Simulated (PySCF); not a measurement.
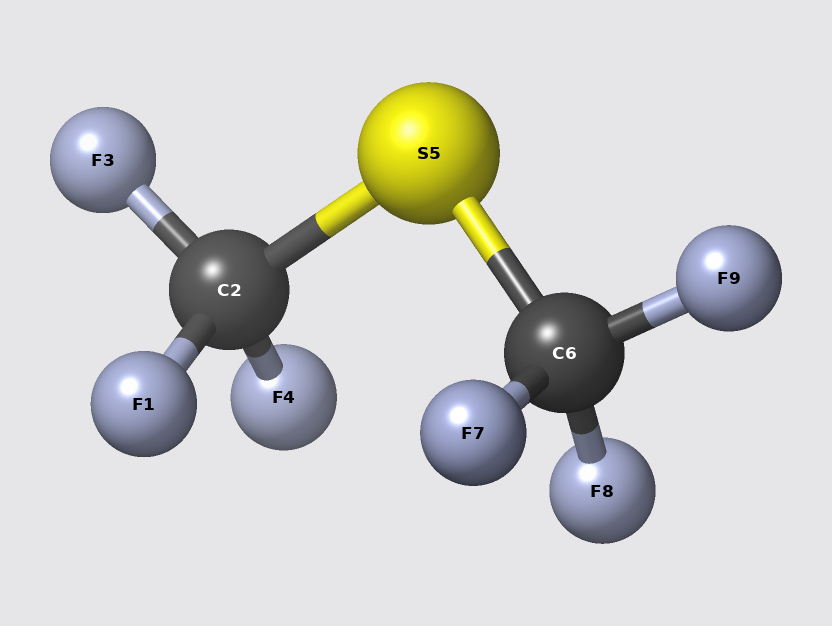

Computed geometry: PBE0-D3(BJ)/def2-SVP optimisation. No frequency run is at hand to confirm it as a minimum. Level of theory: delta-SCF UKS SCAN, pcX-2 on the ionised atom, pcseg-1 elsewhere, spin-free X2C (PySCF 2.14.0).

Give the core-electron binding energies (to vacuum; p and d levels without spin–orbit splitting) of F1 1s, C2 1s, S5 1s, S5 2p.

```csv
atom,level,binding energy (eV)
F1,1s,694.8
C2,1s,299.4
S5,1s,2479.0
S5,2p,171.7
```

The PySCF run behind this (9 atoms in its input) took 22 s of wall time on one thread of Arm Neoverse V1, with a peak memory of 0.58 GiB. The host was shared with other jobs.
